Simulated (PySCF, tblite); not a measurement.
# C6H11NO: Lewis adducts, NMR shifts

Aim: compute the Lewis adducts, NMR shifts of C6H11NO (`CC(=O)N1CCCC1`).

Computed with tblite 0.8.0 and PySCF 2.14.0 and routines of our own; the level stands in each step. Atoms count from 0.

## (1) The system as given

19 atoms, charge 0, multiplicity 1; geometry from: start built from the parent or by distance geometry.

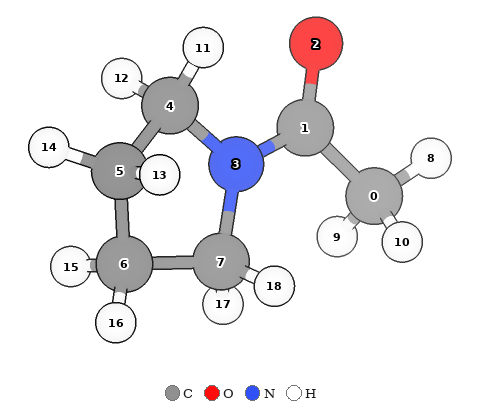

The starting geometry (carbon grey, oxygen red, nitrogen blue, hydrogen white).

## (2) Relaxing the molecule with GFN2-xTB

Job settings and geometry (Å):

```
{"job": {"kind": "relax", "xc": "GFN2-xTB", "basis": "xTB"}, "charge": 0, "multiplicity": 1}
C      2.648600    -0.339800    -0.242100
C      1.604400     0.684000     0.206000
O      1.979700     1.761300     0.675700
N      0.292900     0.319100     0.099500
C     -0.779500     1.180400     0.561900
C     -2.025700     0.298100     0.536900
C     -1.717000    -0.689000    -0.581000
C     -0.211700    -0.934100    -0.411900
H      3.644300     0.006300     0.028300
H      2.568200    -0.445500    -1.317700
H      2.459400    -1.302000     0.243300
H     -0.571300     1.606600     1.534100
H     -0.871200     1.997300    -0.165100
H     -2.093300    -0.233500     1.492300
H     -2.943800     0.881800     0.382900
H     -1.929600    -0.229500    -1.521400
H     -2.306100    -1.606200    -0.492300
H      0.257000    -1.209400    -1.367300
H     -0.024800    -1.727500     0.322900
```

Launch:

```console
OMP_NUM_THREADS=1 python redox_run.py task.json out
```

One launch serves the whole session: the jobs run in the order shown.

Output:

```text
step      E/eV     max force
  0    -693.13929    1.404
  1    -693.18135    1.155
  2    -693.19806    0.362
  3    -693.20907    0.340
  4    -693.21794    0.237
  5    -693.22114    0.192
  6    -693.22476    0.152
  7    -693.22661    0.115
  8    -693.22798    0.068
  9    -693.22877    0.060
 10    -693.22929    0.056
 11    -693.22958    0.040
 12    -693.22980    0.033
 13    -693.22999    0.035
 14    -693.23016    0.028
 15    -693.23029    0.028
 16    -693.23038    0.026
 17    -693.23044    0.017
 18    -693.23048    0.019
 19    -693.23052    0.017
 20    -693.23056    0.016
 21    -693.23059    0.012
 22    -693.23062    0.014
 23    -693.23065    0.016
 24    -693.23068    0.018
 25    -693.23072    0.019
 26    -693.23077    0.020
 27    -693.23084    0.021
 28    -693.23094    0.026
 29    -693.23106    0.029
 30    -693.23119    0.031
 31    -693.23129    0.025
 32    -693.23138    0.022
 33    -693.23145    0.020
 34    -693.23150    0.016
 35    -693.23153    0.011
 36    -693.23156    0.011
 37    -693.23158    0.012
 38    -693.23160    0.012
 39    -693.23162    0.011
 40    -693.23164    0.014
 41    -693.23167    0.016
 42    -693.23170    0.017
 43    -693.23173    0.016
 44    -693.23177    0.015
 45    -693.23182    0.020
 46    -693.23189    0.022
 47    -693.23196    0.018
 48    -693.23202    0.015
 49    -693.23207    0.017
 50    -693.23212    0.017
 51    -693.23217    0.017
 52    -693.23222    0.018
 53    -693.23226    0.014
 54    -693.23229    0.011
 55    -693.23230    0.010
```

The steps of the relaxation: (not every step is listed)

```csv
step,energy from step 0 (eV),largest force (eV/Å)
0,0.0000,1.4037
1,-0.0421,1.1555
2,-0.0588,0.3619
3,-0.0698,0.3399
4,-0.0787,0.2374
5,-0.0819,0.1916
6,-0.0855,0.1516
7,-0.0873,0.1151
8,-0.0887,0.0684
12,-0.0905,0.0329
16,-0.0911,0.0256
20,-0.0913,0.0155
24,-0.0914,0.0183
28,-0.0917,0.0264
32,-0.0921,0.0216
36,-0.0923,0.0112
40,-0.0924,0.0140
44,-0.0925,0.0151
48,-0.0927,0.0154
50,-0.0928,0.0172
51,-0.0929,0.0172
52,-0.0929,0.0184
53,-0.0930,0.0141
54,-0.0930,0.0107
55,-0.0930,0.0099
```

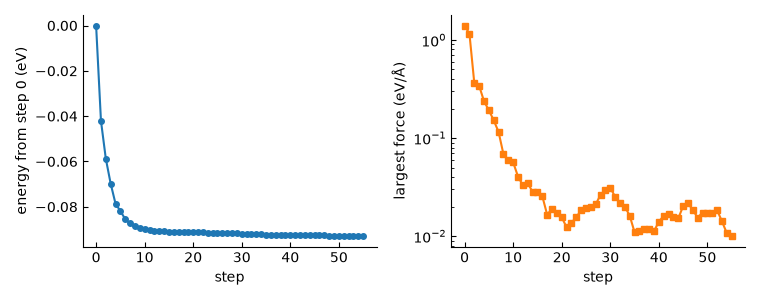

Energy and force, step by step.

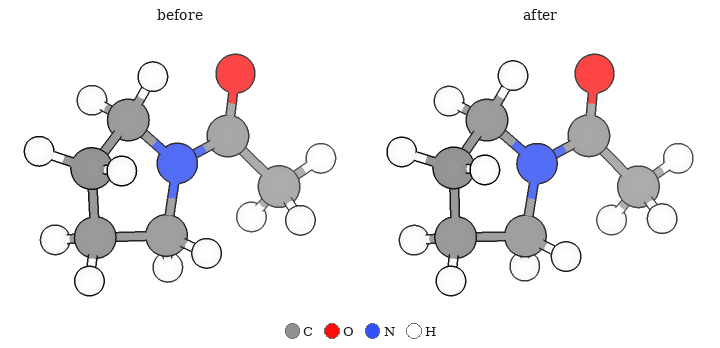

Before and after, at one scale.

Close pairs (by a distance rule), those that changed most:

```csv
bond,before (Å),after (Å),change (Å)
C6–H15,1.068,1.091,+0.023
C1–O2,1.234,1.217,-0.017
C1–N3,1.365,1.349,-0.017
C0–C1,1.529,1.514,-0.015
C5–H14,1.099,1.088,-0.011
C4–H11,1.082,1.091,+0.010
C0–H10,1.094,1.088,-0.006
C7–H17,1.099,1.093,-0.006
```

The next job starts from the end point, and lists it.

## (3) Harmonic vibrations with GFN2-xTB

Job settings and geometry (Å):

```
{"job": {"kind": "ir", "xc": "GFN2-xTB", "basis": "xTB"}, "charge": 0, "multiplicity": 1}
C      2.611080    -0.352394    -0.207960
C      1.594872     0.670019     0.254981
O      1.906250     1.737313     0.749232
N      0.302715     0.324186     0.081083
C     -0.769897     1.204968     0.515050
C     -1.992513     0.296350     0.566338
C     -1.713218    -0.689255    -0.567134
C     -0.205551    -0.920719    -0.456511
H      3.606018     0.026979     0.005961
H      2.516031    -0.523680    -1.278159
H      2.465659    -1.297174     0.310995
H     -0.509852     1.655484     1.474610
H     -0.903869     2.012258    -0.214448
H     -2.032586    -0.229244     1.521274
H     -2.922062     0.844237     0.429062
H     -1.949469    -0.227008    -1.526281
H     -2.280328    -1.613326    -0.476879
H      0.246171    -1.150173    -1.425289
H      0.010942    -1.750321     0.229153
```

Output:

```text
mode    cm-1     km/mol
  1      60.9      0.61
  2     118.8      4.00
  3     166.7      0.08
  4     201.0      3.27
  5     209.8      5.64
  6     241.4      0.74
  7     372.2      4.39
  8     510.9      1.86
  9     552.7     17.10
 10     575.2      0.81
 11     609.1     12.72
 12     787.7      0.71
 13     874.6      1.65
 14     879.7      3.23
 15     940.6      1.36
 16     975.9     14.36
 17     984.6      2.22
 18     998.1     25.10
 19    1028.0      0.99
 20    1053.7      6.72
 21    1096.6      3.13
 22    1119.2      5.01
 23    1139.6      8.25
 24    1163.6     10.31
 25    1200.8      3.92
 26    1212.4     12.85
 27    1242.1     29.73
 28    1287.4      0.57
 29    1307.9      5.57
 30    1315.4      0.26
 31    1325.4      4.16
 32    1372.4     14.56
 33    1406.0    256.74
 34    1459.6     17.68
 35    1473.4      8.40
 36    1478.1      0.43
 37    1481.5      1.70
 38    1489.2      0.71
 39    1498.4      0.60
 40    1725.0    591.51
 41    2888.6     39.19
 42    2915.0     34.91
 43    2952.3     32.65
 44    2985.2     14.01
 45    2988.9      2.14
 46    3001.3     75.27
 47    3022.0     21.40
 48    3023.3     32.14
 49    3027.4     15.70
 50    3028.2     42.67
 51    3065.3     10.49
ZPE 429.658  H(298)-E 453.895  G(298)-E 344.167 kJ/mol  S 368.03 J/(mol K)
```

The strongest bands and the atoms that carry them (share of the mass-weighted mode):

```csv
cm⁻¹,km/mol,atoms
1406,256.7,"N3 49 %, C1 34 %"
1725,591.5,"C1 64 %, O2 32 %"
2889,39.2,H18 87 %
2915,34.9,H12 89 %
2952,32.6,H17 87 %
3001,75.3,"H15 49 %, H13 41 %"
3023,32.1,"H16 79 %, H14 13 %"
3028,42.7,"H14 75 %, H16 10 %"
```

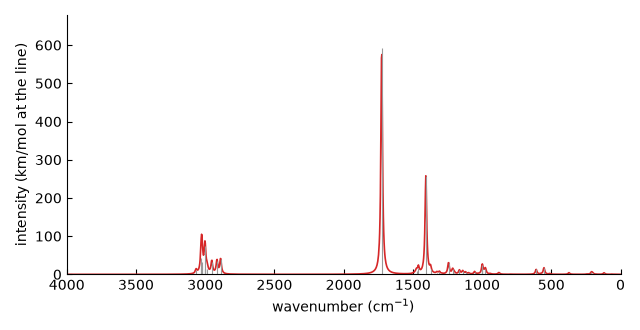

The infrared spectrum from these modes, unscaled. Lines are broadened to a width of 14 cm⁻¹ (Lorentzian).

## (4) Relaxing the molecule at PBE0-D3(BJ)/ma-def2-SVP

Settings changed since step 3:

```diff
@@ -1,2 +1,2 @@
-{"job": {"kind": "ir", "xc": "GFN2-xTB", "basis": "xTB"}, "charge": 0, "multiplicity": 1}
+{"job": {"xc": "PBE0", "basis": "ma-def2-SVP", "d3": "d3bj", "grid": 1, "kind": "geom"}, "charge": 0, "multiplicity": 1}
 C      2.611080    -0.352394    -0.207960
```

Output:

```text
step   0  E = -364.59527437  max force = 0.011633
step   1  E = -364.59661056  max force = 0.002389
step   2  E = -364.59665347  max force = 0.000278
step   3  E = -364.59666214  max force = 0.001276
step   4  E = -364.59666166  max force = 0.001158
step   5  E = -364.59667208  max force = 0.000186
optimisation converged
```

It took 1.7 min on 1 thread of Arm Neoverse V1, shared host; peak memory 0.85 GiB.

Step by step:

```csv
step,energy from step 0 (eV),largest force component (eV/Å)
0,0.0000,0.5982
1,-0.0364,0.1228
2,-0.0375,0.0143
3,-0.0378,0.0656
4,-0.0378,0.0595
5,-0.0380,0.0096
```

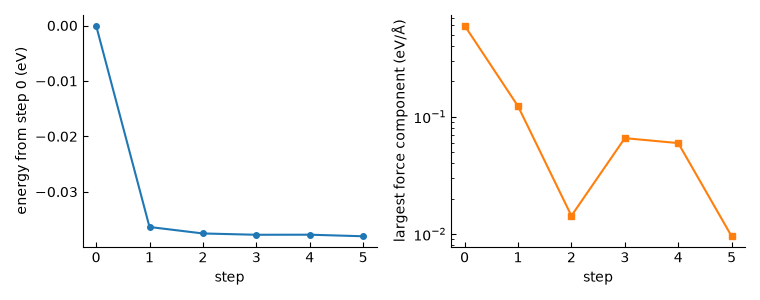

Energy and largest force along the relaxation.

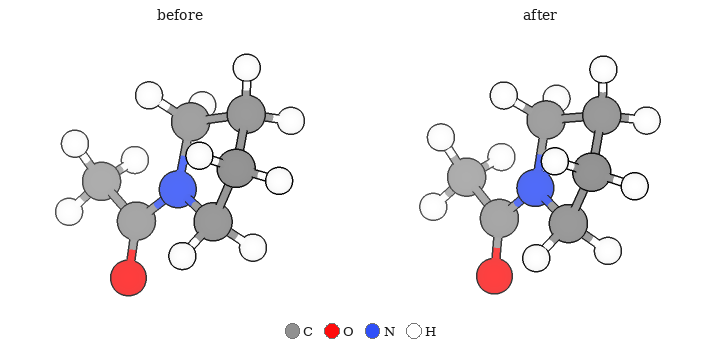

The geometry before (left) and after (right).

Close pairs (by a distance rule), those that changed most:

```csv
bond,before (Å),after (Å),change (Å)
C0–H9,1.088,1.102,+0.014
C0–H10,1.088,1.100,+0.012
C6–H15,1.091,1.102,+0.012
C5–H13,1.091,1.102,+0.012
C5–H14,1.088,1.099,+0.011
C6–H16,1.088,1.099,+0.011
C0–H8,1.086,1.096,+0.010
C1–N3,1.349,1.359,+0.010
```

The final coordinates are the input of the step that follows.

```csv
at the end point,value
point group (found at 0.08 Å tolerance),C1
"rotational constants (GHz, main isotopes)","4.102, 1.549, 1.180"
dipole moment (D),4.45
```

## (5) Single point (C₆H₁₁NO): wB97X-D3(BJ)/ma-def2-SVP

Geometry: PBE0-D3(BJ)/ma-def2-SVP.

Job settings and geometry (Å):

```
{"job": {"kind": "sp", "xc": "wB97X", "basis": "ma-def2-SVP", "d3": "d3bj", "grid": 2}, "charge": 0, "multiplicity": 1}
C      2.594915    -0.377345    -0.416117
C      1.615392     0.658721     0.084559
O      1.973445     1.767635     0.451646
N      0.305341     0.299176     0.094725
C     -0.712859     1.226039     0.571133
C     -1.964707     0.359471     0.664530
C     -1.748280    -0.681729    -0.431470
C     -0.253587    -0.973719    -0.334489
H      3.609338    -0.020159    -0.206103
H      2.488883    -0.514133    -1.503985
H      2.444259    -1.357617     0.059619
H     -0.406943     1.673283     1.528458
H     -0.836560     2.058300    -0.144636
H     -2.012010    -0.134247     1.649103
H     -2.890933     0.938026     0.540323
H     -1.977653    -0.245198    -1.417452
H     -2.364285    -1.584702    -0.314681
H      0.174719    -1.303676    -1.293214
H     -0.053704    -1.768585     0.409443
```

Output:

```text
coarse grid: 15488 points
cycle   1  E = -364.9640298972  dE =  1.541e+00  |g| = 8.368e-01  |ddm| = 5.020e+00
cycle   2  E = -364.8320165523  dE =  1.320e-01  |g| = 1.245e+00  |ddm| = 5.213e+00
cycle   3  E = -365.1196473909  dE = -2.876e-01  |g| = 6.378e-02  |ddm| = 3.601e+00
cycle   4  E = -365.1205117827  dE = -8.644e-04  |g| = 4.412e-02  |ddm| = 1.785e-01
cycle   5  E = -365.1209179169  dE = -4.061e-04  |g| = 7.907e-03  |ddm| = 7.208e-02
cycle   6  E = -365.1209418615  dE = -2.394e-05  |g| = 3.707e-03  |ddm| = 3.590e-02
cycle   7  E = -365.1209470411  dE = -5.180e-06  |g| = 1.141e-03  |ddm| = 1.766e-02
final grid: 148544 points
cycle   8  E = -365.1699915825  dE = -2.753e-05  |g| = 5.885e-03  |ddm| = 5.989e-02
cycle   9  E = -365.1699881738  dE =  3.409e-06  |g| = 7.663e-03  |ddm| = 1.919e-02
cycle  10  E = -365.1699988155  dE = -1.064e-05  |g| = 5.207e-04  |ddm| = 1.372e-02
cycle  11  E = -365.1699988852  dE = -6.973e-08  |g| = 2.880e-04  |ddm| = 1.238e-03
cycle  12  E = -365.1699989086  dE = -2.334e-08  |g| = 5.156e-05  |ddm| = 1.051e-03
cycle  13  E = -365.1699989100  dE = -1.457e-09  |g| = 3.246e-05  |ddm| = 2.926e-04
converged SCF energy = -365.1699989100
```

Run time: 14 s. Hardware: 1 thread of Arm Neoverse V1, shared host; peak memory 0.97 GiB.

## (6) Geometry optimisation with GFN2-xTB

This step treats C₆H₁₂NO−, `C[C@@H]([O-])N1CCCC1`.

Job settings and geometry (Å):

```
{"job": {"kind": "relax", "xc": "GFN2-xTB", "basis": "xTB"}, "charge": -1, "multiplicity": 1}
C      2.611200    -0.383500    -0.421400
C      1.604700     0.667400     0.061500
O      1.990900     1.760000     0.454800
N      0.302800     0.313800     0.074100
C     -0.716100     1.222200     0.582500
C     -1.975700     0.357700     0.655800
C     -1.747900    -0.675900    -0.442500
C     -0.242100    -0.964700    -0.329500
H      3.618300    -0.027000    -0.207300
H      2.479500    -0.516800    -1.498700
H      2.437300    -1.361600     0.052700
H     -0.415400     1.666600     1.528300
H     -0.847700     2.060600    -0.128000
H     -2.004600    -0.136200     1.640200
H     -2.898400     0.955000     0.540800
H     -1.984000    -0.243300    -1.396400
H     -2.363100    -1.578500    -0.311700
H      0.171200    -1.315100    -1.296700
H     -0.055800    -1.762700     0.417800
H      1.948500     0.423800     1.120100
```

Output:

```text
step      E/eV     max force
  0    -706.60435   15.089
  1    -709.15493    5.807
  2    -709.88182    2.987
  3    -710.51268    1.284
  4    -710.58559    1.037
  5    -710.71827    0.577
  6    -710.74131    0.522
  7    -710.78698    0.468
  8    -710.80875    0.511
  9    -710.83545    0.490
 10    -710.85651    0.370
 11    -710.87434    0.323
 12    -710.88450    0.290
 13    -710.89338    0.197
 14    -710.89935    0.153
 15    -710.90609    0.218
 16    -710.91265    0.238
 17    -710.91919    0.192
 18    -710.92621    0.217
 19    -710.93399    0.230
 20    -710.94118    0.208
 21    -710.94658    0.159
 22    -710.95024    0.123
 23    -710.95303    0.136
 24    -710.95529    0.139
 25    -710.95690    0.103
 26    -710.95816    0.079
 27    -710.95945    0.092
 28    -710.96074    0.097
 29    -710.96193    0.084
 30    -710.96313    0.094
 31    -710.96481    0.109
 32    -710.96757    0.146
 33    -710.97171    0.187
 34    -710.97599    0.160
 35    -710.97911    0.136
 36    -710.98172    0.121
 37    -710.98415    0.122
 38    -710.98665    0.132
 39    -710.98908    0.105
 40    -710.99126    0.151
 41    -710.99357    0.124
 42    -710.99639    0.139
 43    -711.00013    0.121
 44    -711.00304    0.113
 45    -711.00584    0.120
 46    -711.00813    0.134
 47    -711.01083    0.110
 48    -711.01326    0.102
 49    -711.01591    0.071
 50    -711.01680    0.088
 51    -711.01843    0.072
 52    -711.01943    0.090
 53    -711.02044    0.080
 54    -711.02159    0.088
 55    -711.02321    0.111
 56    -711.02550    0.127
 57    -711.02829    0.128
 58    -711.03152    0.130
 59    -711.01848    0.786
 60    -711.03657    0.136
 61    -711.03911    0.124
 62    -711.04289    0.486
 63    -711.04831    0.108
 64    -711.05112    0.115
 65    -711.05169    0.529
 66    -711.05880    0.117
 67    -711.06191    0.113
 68    -711.06222    0.419
 69    -711.06964    0.082
 70    -711.07136    0.080
 71    -711.07303    0.131
 72    -711.07396    0.081
 73    -711.07492    0.050
 74    -711.07602    0.063
 75    -711.07685    0.068
 76    -711.07756    0.077
 77    -711.07814    0.059
 78    -711.07855    0.045
 79    -711.07883    0.042
 80    -711.07925    0.060
 81    -711.07969    0.061
 82    -711.08006    0.041
 83    -711.08030    0.038
 84    -711.08047    0.025
 85    -711.08056    0.020
 86    -711.08062    0.018
 87    -711.08069    0.017
 88    -711.08076    0.020
 89    -711.08082    0.018
 90    -711.08087    0.017
 91    -711.08090    0.014
 92    -711.08094    0.012
 93    -711.08097    0.010
 94    -711.08099    0.011
 95    -711.08101    0.011
 96    -711.08104    0.011
 97    -711.08106    0.011
 98    -711.08109    0.011
 99    -711.08113    0.013
100    -711.08117    0.016
101    -711.08124    0.019
102    -711.08132    0.019
103    -711.08144    0.023
104    -711.08160    0.023
105    -711.08179    0.024
106    -711.08196    0.019
107    -711.08209    0.027
108    -711.08218    0.029
109    -711.08226    0.026
110    -711.08234    0.019
111    -711.08243    0.018
112    -711.08251    0.019
113    -711.08257    0.021
114    -711.08263    0.022
115    -711.08269    0.016
116    -711.08276    0.018
117    -711.08284    0.019
118    -711.08294    0.033
119    -711.08310    0.045
120    -711.08336    0.047
121    -711.08378    0.063
122    -711.08443    0.072
123    -711.08537    0.084
124    -711.08654    0.109
125    -711.07929    0.298
126    -711.08736    0.176
127    -711.08230    0.281
128    -711.08940    0.061
129    -711.09038    0.078
130    -711.09172    0.086
131    -711.09270    0.098
132    -711.09340    0.052
133    -711.09406    0.050
134    -711.09464    0.045
135    -711.09502    0.036
136    -711.09529    0.028
137    -711.09545    0.033
138    -711.09560    0.030
139    -711.09570    0.022
140    -711.09576    0.016
141    -711.09580    0.017
142    -711.09584    0.019
143    -711.09591    0.018
144    -711.09598    0.016
145    -711.09606    0.019
146    -711.09616    0.021
147    -711.09628    0.026
148    -711.09643    0.027
149    -711.09660    0.033
150    -711.09678    0.037
151    -711.09699    0.036
152    -711.09721    0.030
153    -711.09741    0.023
154    -711.09755    0.021
155    -711.09763    0.023
156    -711.09768    0.020
157    -711.09772    0.014
158    -711.09775    0.012
159    -711.09778    0.011
160    -711.09780    0.010
161    -711.09781    0.009
```

Hardware: 1 thread of Arm Neoverse V1, shared host.

The steps of the relaxation: (not every step is listed)

```csv
step,energy from step 0 (eV),largest force (eV/Å)
0,0.0000,15.0887
1,-2.5506,5.8070
2,-3.2775,2.9875
3,-3.9083,1.2838
4,-3.9812,1.0370
5,-4.1139,0.5772
6,-4.1370,0.5219
7,-4.1826,0.4677
8,-4.2044,0.5111
22,-4.3459,0.1234
36,-4.3774,0.1210
50,-4.4125,0.0880
64,-4.4468,0.1153
78,-4.4742,0.0453
92,-4.4766,0.0124
106,-4.4776,0.0188
120,-4.4790,0.0472
134,-4.4903,0.0453
148,-4.4921,0.0272
156,-4.4933,0.0199
157,-4.4934,0.0139
158,-4.4934,0.0124
159,-4.4934,0.0107
160,-4.4935,0.0103
161,-4.4935,0.0094
```

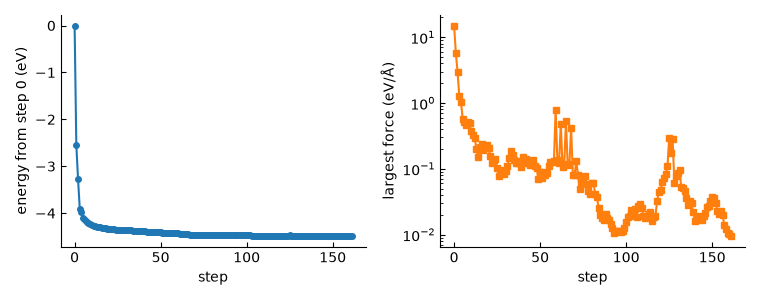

Energy and force, step by step.

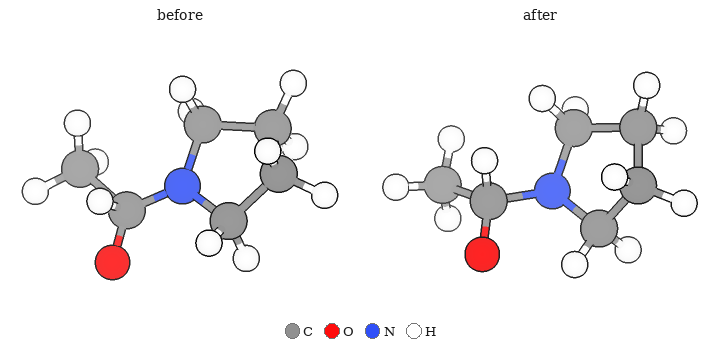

Before and after, at one scale.

Close pairs (by a distance rule), those that changed most:

```csv
bond,before (Å),after (Å),change (Å)
C1–N3,1.349,1.553,+0.204
C1–O2,1.224,1.281,+0.057
C0–C1,1.533,1.565,+0.032
C1–H19,1.139,1.166,+0.027
C6–H15,1.074,1.094,+0.020
C5–H14,1.105,1.092,-0.013
N3–C4,1.457,1.444,-0.013
C5–H13,1.102,1.091,-0.011
```

The next job starts from the end point, and lists it.

## (7) Infrared spectrum with GFN2-xTB

Job settings and geometry (Å):

```
{"job": {"kind": "ir", "xc": "GFN2-xTB", "basis": "xTB"}, "charge": -1, "multiplicity": 1}
C      2.718375    -0.148796    -0.349173
C      1.561324     0.370029     0.568790
O      1.747381     1.514150     1.113408
N      0.323239     0.314616    -0.367000
C     -0.679071     1.277725     0.024525
C     -1.805179     0.487736     0.701700
C     -1.808673    -0.790905    -0.129583
C     -0.315941    -0.980040    -0.463801
H      3.633216    -0.221431     0.238086
H      2.869684     0.565881    -1.154099
H      2.481101    -1.125315    -0.771437
H     -0.169681     1.999884     0.675954
H     -1.069493     1.797753    -0.866115
H     -1.525437     0.264896     1.732345
H     -2.764926     1.009510     0.695510
H     -2.382981    -0.636418    -1.047374
H     -2.226913    -1.653033     0.395931
H     -0.191839    -1.399393    -1.474899
H      0.144737    -1.692003     0.243528
H      1.374739    -0.493016     1.330286
```

Output:

```text
mode    cm-1     km/mol
  1      55.0      2.50
  2      63.3      7.53
  3     181.3      0.70
  4     186.7      5.12
  5     268.8      5.37
  6     334.1      4.63
  7     356.2      9.66
  8     463.4     10.43
  9     492.0     17.75
 10     583.2      0.29
 11     654.2     43.23
 12     726.5     66.41
 13     851.4     10.55
 14     861.9     73.11
 15     885.7      5.61
 16     936.8      8.23
 17     967.8     23.86
 18     983.8    104.95
 19     988.9      1.49
 20     999.7     27.98
 21    1034.9     77.05
 22    1074.2     24.52
 23    1110.9      4.17
 24    1143.9     12.28
 25    1163.5     22.51
 26    1170.8     17.04
 27    1210.8     37.68
 28    1217.5      2.60
 29    1272.7     98.79
 30    1280.8     84.85
 31    1300.0     12.58
 32    1302.9      7.88
 33    1321.3      4.55
 34    1340.0      6.02
 35    1344.5    231.22
 36    1401.6    200.49
 37    1468.5     32.38
 38    1482.2      9.60
 39    1494.2      6.56
 40    1497.0      3.05
 41    1503.7      4.96
 42    1511.0      1.94
 43    2050.9    541.88
 44    2766.5     84.94
 45    2805.7    151.88
 46    2834.7    138.92
 47    2881.6     46.10
 48    2932.9     79.26
 49    2946.1    112.43
 50    2956.9    154.81
 51    2970.6    122.60
 52    2985.4     67.75
 53    2993.0    100.68
 54    3024.1     68.08
ZPE 446.421  H(298)-E 470.940  G(298)-E 360.979 kJ/mol  S 368.81 J/(mol K)
```

Hardware: 1 thread of Arm Neoverse V1, shared host.

The strongest bands and the atoms that carry them (share of the mass-weighted mode):

```csv
cm⁻¹,km/mol,atoms
1344,231.2,"C1 34 %, O2 24 %, H19 19 %"
1402,200.5,"H19 73 %, C1 16 %"
2051,541.9,H19 95 %
2806,151.9,H12 91 %
2835,138.9,"H17 71 %, H18 24 %"
2946,112.4,"H14 62 %, H16 28 %"
2957,154.8,"H15 44 %, H16 28 %, H14 22 %"
2971,122.6,H10 92 %
```

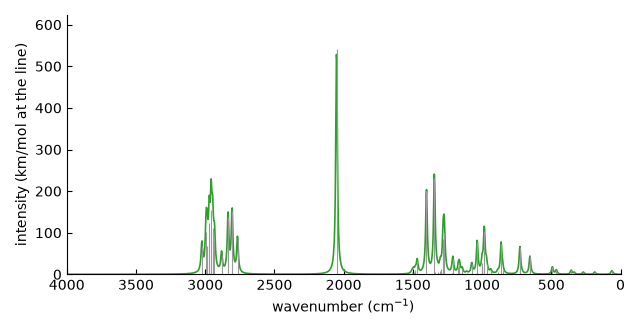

The infrared spectrum from these modes, unscaled. Lines are broadened to a width of 14 cm⁻¹ (Lorentzian).

(Part 1 of 3 ends here.)
